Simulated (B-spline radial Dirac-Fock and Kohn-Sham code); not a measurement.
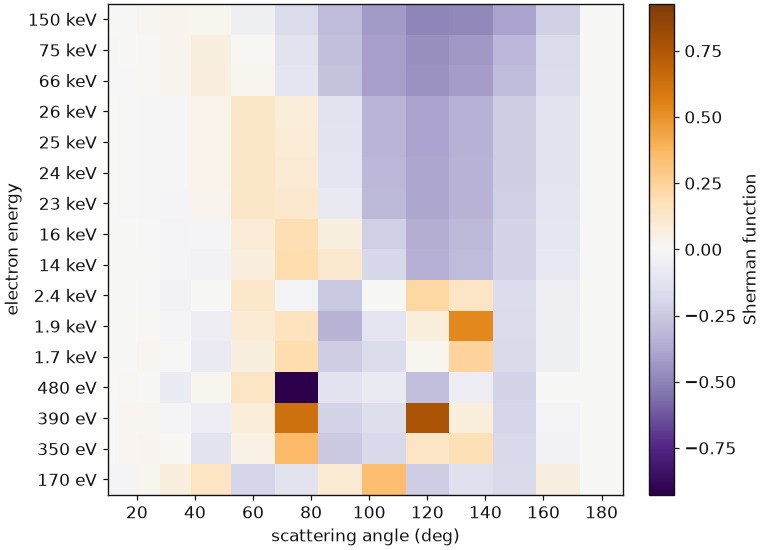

Figure. A map of the Sherman function for elastic electron scattering over angle and energy (one row an energy, not to scale). System: neutral Ac. The calculation used Dirac partial waves in the static Dirac–Fock field with Furness–McCarthy exchange, no polarisation or absorption (a radial B-spline solver).

Summarise the result.

The largest polarisation on this grid is S = −0.93 at 483 eV and 75°. At the highest energy, 146 keV, the extreme is −0.50 near 120°. The model is rough under about 200 eV.
